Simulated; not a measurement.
Single-point calculation, with input and output: PaAgSe₂ (part 2 of 2)

PaAgSe₂ (R-3m, 4 atoms in the cell); DFT PBE+U, scalar-relativistic, plane waves, PAW, Ueff = 3 eV on Pa f, spin-polarised; cutoff 420 eV, 6×6×6 k-mesh, Gaussian smearing of 0.05 eV, collinear spins. The structure was built on a prototype by a generator; it need not be a known phase. It belongs to a series of runs on one base structure; here: from atoms, symmetry kept, no search for lower states.

Geometry of the input (Å; fractional positions):
```
2.0357  1.1753  7.0505
-2.0357  1.1753  7.0505
0.0000  -2.3506  7.0505
Ag 0.5000  0.5000  0.5000
Pa 0.0000  0.0000  0.0000
Se 0.2477  0.2477  0.2477
Se 0.7523  0.7523  0.7523
```

### What the program printed, continued
```
  k-point 0 ↑: bands = ["-79.2510", "-42.7765", "-42.7765", "-42.7622", "-35.6493", "-35.6493", "-35.6493", "-35.6493", "-35.6467", "-35.6465", "-35.6405", "-35.6405", "-35.6404", "-35.6404", "-30.0940", "-6.9459", "-6.6415", "-6.6415", "-1.5985", "-0.4055", "6.2056", "7.4903", "7.4903", "8.2336", "8.2336", "8.3247", "9.6697", "9.6697", "9.7266", "9.7266", "9.8841", "12.1194", "12.9136", "12.9136", "13.4551", "13.4551", "13.5965", "13.7937", "14.5708", "14.6813"]
  k-point 1 ↑: bands = ["-79.2510", "-42.7768", "-42.7766", "-42.7622", "-35.6494", "-35.6493", "-35.6493", "-35.6492", "-35.6466", "-35.6465", "-35.6405", "-35.6404", "-35.6404", "-35.6403", "-30.0877", "-6.8878", "-6.8357", "-6.6772", "-1.3454", "-0.5303", "6.6030", "7.5595", "7.5676", "7.9597", "8.1882", "8.2996", "8.7093", "9.1500", "9.4061", "10.0275", "10.5864", "12.1250", "12.5137", "12.7331", "13.0324", "14.0274", "14.0585", "14.5059", "14.5991", "14.6529"]
  k-point 2 ↑: bands = ["-79.2509", "-42.7773", "-42.7767", "-42.7622", "-35.6496", "-35.6493", "-35.6493", "-35.6492", "-35.6465", "-35.6465", "-35.6404", "-35.6404", "-35.6403", "-35.6403", "-30.0753", "-7.1972", "-6.7466", "-6.7454", "-1.0243", "-0.6007", "7.0442", "7.1479", "7.6359", "7.8228", "8.0706", "8.2321", "8.3158", "9.0070", "9.2893", "10.1233", "10.3654", "11.7332", "12.2636", "12.4400", "13.8007", "14.1982", "14.3426", "14.6585", "14.7113", "14.7451"]
  k-point 31 ↓: bands = ["-79.2519", "-42.7768", "-42.7768", "-42.7641", "-35.6562", "-35.6562", "-35.6562", "-35.6562", "-35.6510", "-35.6509", "-35.6507", "-35.6507", "-35.6506", "-35.6506", "-29.2610", "-6.1128", "-5.9568", "-5.9568", "-1.3223", "-0.7019", "7.3521", "7.6170", "7.6170", "7.8465", "8.2440", "8.2440", "8.6792", "9.1586", "9.1586", "10.9568", "10.9568", "13.6699", "14.0047", "14.0047", "14.3420", "14.8645", "15.1423", "15.1423", "15.2155", "15.2709"]
Bands: 42, of which v1, the nominal top of the filled ones, is band 32 counted from 1 (31 counted from 0)
Initial density: handed on by an earlier stage of this run
Starting moments: Σ|m| = 1.26 μB on 1 of 4 sites; this step starts from the density that it was given
iter 1 solved again at ethr=3.32e-8 eV; its pass at ethr=3.10e-3 eV (dr2=2.12e-5 eV) is discarded
SCF iter   1: F=—  HF=-32177.950641 eV  |F-HF|=—  |Δ(HF+E_count)|=         —  Δρ=2.51e-6 (↑2.51e-6 ↓1.19e-6)  dr2=3.40e-8  dr2_m=1.19e-9  M=1.918 μB ∫|m|=2.149 μB  β_m=0.30  ethr=3.32e-8  ⟨swp⟩=4.1  Hψ=16135  notcnv=0
preconditioner: auto → Kerker (q_TF=auto, 2.528 Å⁻¹)  [metal: Δε(μ)=0.013 eV  Ē_g=9.761 eV  σ=0.050 eV  W_gap=0.15  n_scr=28 (ndim 8)  ℏωp=21.5 eV  f_vac=0.008  D(μ)=1.55/eV (n_scr^D=2)]
spin=Collinear: Kerker preconditioning applied to the charge; magnetization (m = ρ↑ − ρ↓) channel mixes plain (no charge-response kernel on spin).
SCF iter   2: F=-32177.950641 eV  HF=-32177.950641 eV  |F-HF|=1.35e-8  |Δ(HF+E_count)|=  6.15e-10  Δρ=2.28e-6 (↑2.28e-6 ↓9.41e-7)  dr2=2.60e-8  dr2_m=1.00e-9  M=1.918 μB ∫|m|=2.149 μB  ethr=5.32e-11  ⟨swp⟩=6.6  Hψ=9696  notcnv=0
SCF 2 converged in 2 iterations: F = -32177.950641 eV  dr2 = 2.60e-8
```

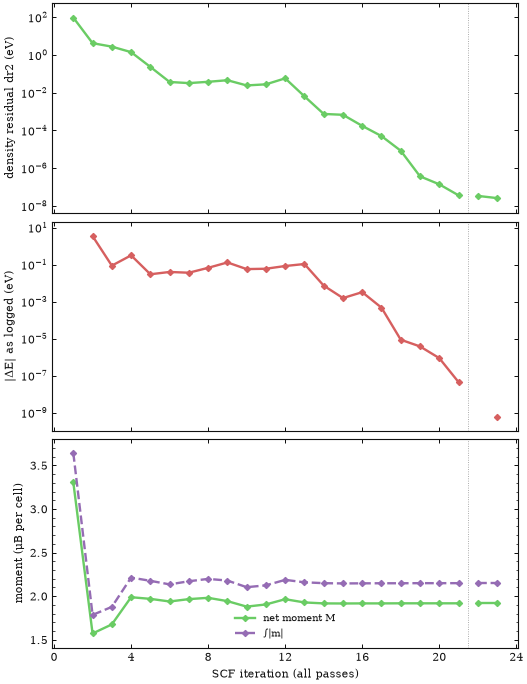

*Convergence of the self-consistent field: density residual dr2, size of the energy change and magnetic moment against the SCF iteration. The dotted line parts a first SCF on fewer bands from the closing SCF on all bands, which starts from the first one's density.*

The passes take 21 and 2 iterations. The net moment goes from 3.3 to 1.9 μB per cell.

```
SCF converged after 23 iterations (21 of them on 40 bands)
Magnetization: 1.9177 μB (32.9589 up, 31.0411 down)
Absolute magnetization: 2.1460 μB (∫|ρ↑−ρ↓|, with the PAW one-centre terms)
Spin contamination: 0.0448 ħ² per cell (⟨S²⟩ above its minimum at these occupations)
Per-site moments (μB) at R_I (Å): [(-0.0025371808957636, 1.2002463101578804), (1.4702906483495548, 1.2238624176545696), (-0.03574975213772962, 1.2002463101578804), (-0.0357497521377298, 1.2002463101578806)]
Free energy (F): -32177.950641 eV
Harris-Foulkes:  -32177.950641 eV  (|F-HF|=1.35e-8)
Internal energy: -32177.948698 eV  (E = F + TS)
E sigma→0 (E₀):  -32177.949669 eV
Entropy (-TS):   -0.001943 eV (-0.486 meV/atom)
Fermi energy:    12.447613 eV
--- Per-component energies (eV) ---
  E_band       = -1018.710205
  E_kinetic    = 1011.138140
  E_local      = -8227.076927  (includes V_loc(G=0)·N_el)
  E_nonlocal   = -906.293939
  E_hartree    = 3897.887301
  E_xc         = -623.579454
  E_vxc        = -603.274067  (∫ρ·V_xc dr)
  E_hubbard    = 0.965472  (on-site DFT+U / exact-exchange correction)
  E_vhub       = -0.817283  (the Hubbard potential's part of the band-sum identity)
  E_paw        = -20195.248010  (= ΣΔE_a)
  E_vpaw       = -88.158158  (= ΣTr[D̂ρ^β])
  E_aug_tail   = -0.000857  (compensation charges beyond the density's cutoff)
  E_ewald      = -7135.740423
  E_smearing   = -0.001943  (= −TS)
  E_closure    = 0.000000  (closes the sum)
  Σ components = -32177.950641   (vs F -32177.950641, Δ=0.00e0)
--- Forces (eV/Å), atoms counted from 1 ---
  atom   1  Ag     0.00000000    -0.00000000    -0.00000000
  atom   2  Pa     0.00000000     0.00000000     0.00000000
  atom   3  Se     0.00000000     0.00000000    -0.00231842
  atom   4  Se     0.00000000    -0.00000000     0.00231842
  max |Σ_I F_I| component: 5.27e-31 eV/Å
--- Stress (GPa, compression-positive) ---
        1.830581       0.000000       0.000000
        0.000000       1.830581      -0.000000
        0.000000      -0.000000      -1.123683
  P = ⅓ Tr σ = 0.8458 GPa (8.458 kbar)
--- Band table (eV; the first three rows and the last of 64) ---
  k-point 0 ↑: bands = ["-79.2510", "-42.7764", "-42.7764", "-42.7622", "-35.6493", "-35.6493", "-35.6492", "-35.6492", "-35.6466", "-35.6465", "-35.6404", "-35.6404", "-35.6404", "-35.6404", "-30.0940", "-6.9459", "-6.6415", "-6.6415", "-1.5985", "-0.4055", "6.2056", "7.4903", "7.4903", "8.2336", "8.2336", "8.3247", "9.6697", "9.6697", "9.7266", "9.7266", "9.8841", "12.1194", "12.9136", "12.9136", "13.4551", "13.4551", "13.5965", "13.7937", "14.5708", "14.6813", "14.6813", "14.8877"]
  k-point 1 ↑: bands = ["-79.2510", "-42.7767", "-42.7765", "-42.7622", "-35.6494", "-35.6493", "-35.6492", "-35.6492", "-35.6466", "-35.6465", "-35.6404", "-35.6404", "-35.6404", "-35.6403", "-30.0878", "-6.8878", "-6.8357", "-6.6772", "-1.3454", "-0.5303", "6.6030", "7.5595", "7.5676", "7.9597", "8.1882", "8.2996", "8.7093", "9.1500", "9.4061", "10.0275", "10.5864", "12.1250", "12.5137", "12.7331", "13.0323", "14.0274", "14.0585", "14.5059", "14.5991", "14.6529", "14.7283", "15.1379"]
  k-point 2 ↑: bands = ["-79.2509", "-42.7773", "-42.7767", "-42.7621", "-35.6495", "-35.6493", "-35.6493", "-35.6492", "-35.6465", "-35.6465", "-35.6404", "-35.6404", "-35.6403", "-35.6402", "-30.0753", "-7.1972", "-6.7466", "-6.7454", "-1.0243", "-0.6007", "7.0442", "7.1480", "7.6359", "7.8229", "8.0706", "8.2321", "8.3158", "9.0070", "9.2893", "10.1233", "10.3654", "11.7332", "12.2636", "12.4400", "13.8007", "14.1982", "14.3426", "14.6584", "14.7112", "14.7450", "15.5190", "15.6442"]
  k-point 31 ↓: bands = ["-79.2518", "-42.7767", "-42.7767", "-42.7641", "-35.6562", "-35.6562", "-35.6561", "-35.6561", "-35.6510", "-35.6509", "-35.6506", "-35.6506", "-35.6506", "-35.6506", "-29.2610", "-6.1128", "-5.9569", "-5.9569", "-1.3223", "-0.7019", "7.3521", "7.6170", "7.6170", "7.8465", "8.2441", "8.2441", "8.6792", "9.1586", "9.1586", "10.9568", "10.9568", "13.6699", "14.0047", "14.0047", "14.3420", "14.8645", "15.1423", "15.1423", "15.2155", "15.2709", "15.7432", "15.8730"]
Occupation matrices written to [file]
--- Löwdin populations: 4 sites ---
  site symbol       q [e]    m [muB]
     0     Ag     18.4180     0.0001
     1     Pa     12.8590     2.0393
     2     Se     16.2890    -0.0730
     3     Se     16.2890    -0.0730
  spilling = 0.002263 (of n_electrons = 64.000000)
--- Occupation matrices: 1 shell (run DFT+U table (all-electron-ortho-atomic); ε = 4.74e-3) ---
  Pa1 f_5F: site group D3d (-3m)
  Pa1 f_5F up     Tr n = 1.6675  λ = 0.018 0.021 0.021 0.028 0.045 0.768 0.768  [3× z3 0.26 (T2u 0.57) Eu(0.67) | x(x2-3y2) 1.00 (T2u 1.00) A1u(1.00) | y(3x2-y2) 0.78 (T1u 0.94) A2u(1.00) | 2× xz2 0.26 (T1u 0.86) Eu(1.00)]
  Pa1 f_5F dn     Tr n = 0.1646  λ = 0.002 0.016 0.016 0.018 0.038 0.038 0.038  [z3 0.59 (A2u 1.00) A2u(1.00) | 3× x(x2-3y2) 0.33 (T2u 1.00) Eu(0.67) | 3× z(x2-y2) 0.27 (T1u 1.00) Eu(0.67)]
  Tr n, λ and their labels are of the run-group-symmetrised matrices; stabiliser: 12 of 24 elements of G0×{1,Θ} (closed), max defect 2.1e-15 at τ = 1.0e-3
```

### File populations.tsv
```
# site	symbol	l	j	q_up	q_dn
# orbitals = lowdin
# n_electrons = 64.000000
# spilling = 0.002263
# projection_atom_Ag: [Ar 3d10] 4s2 4p6 4d10 5s1
# projection_atom_Pa: [Xe 4f14 5d10] 5f2 6s2 6p6 6d1 7s2
# projection_atom_Se: [Ar] 3d10 4s2 4p4
0	Ag	0_4S	-	0.997780	0.997699
0	Ag	0_5S	-	0.254559	0.251528
0	Ag	1_4P	-	2.998972	2.999013
0	Ag	2_4D	-	4.957777	4.960710
1	Pa	0_6S	-	0.976650	0.976941
1	Pa	0_7S	-	0.268312	0.241418
1	Pa	1_6P	-	2.990864	2.988186
1	Pa	2_6D	-	1.553636	1.044485
1	Pa	3_5F	-	1.659714	0.158801
2	Se	0_4S	-	0.870391	0.868624
2	Se	1_4P	-	2.237669	2.312500
2	Se	2_3D	-	4.999941	4.999924
3	Se	0_4S	-	0.870391	0.868624
3	Se	1_4P	-	2.237669	2.312500
3	Se	2_3D	-	4.999941	4.999924
```

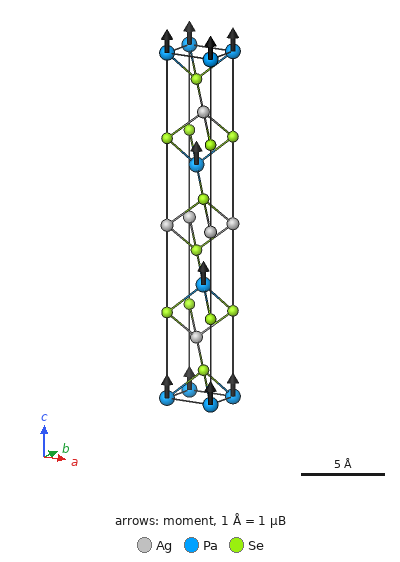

*Magnetic moments of the sites as black arrows (ball-and-stick view of the cell 3 times as large as that of the calculation, set on its symmetry axes, seen slightly off an axis); small moments hardly show. The run is collinear, so the axis drawn is arbitrary.*

Site moments: Pa2 (1.47 μB). They are counted near the atoms and needn't add up to the moment of the cell. Atoms are counted from 1 in the order of the input.

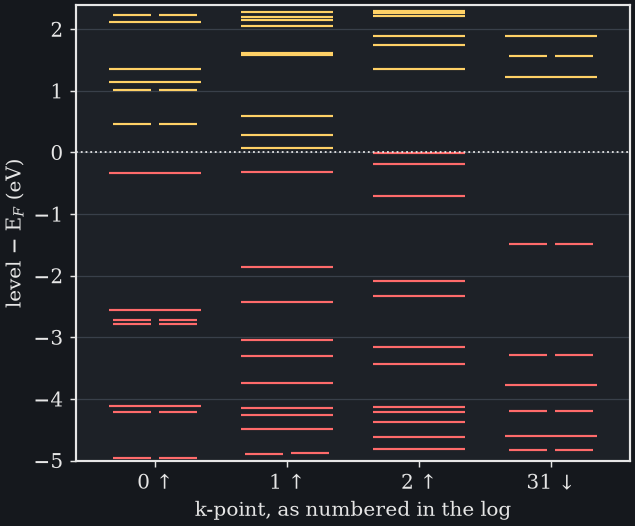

*Kohn–Sham levels near the Fermi level (dotted) at the few k-points that the log prints; levels within 0.02 eV of each other stand side by side.*

The system is metallic on the full mesh.

Run time: a run of the PBE+U single point behind this (4 atoms in its input) took 24 s of wall time on 2 threads of Arm Neoverse V1, with a peak memory of 0.64 GiB. The command was `dft run input.yaml --threads 2 --pin off --max-ram 3072MiB --backend cpu --events-out ev --progress --plain --runs-dir out`. The host was shared with other jobs. The program was a development build.
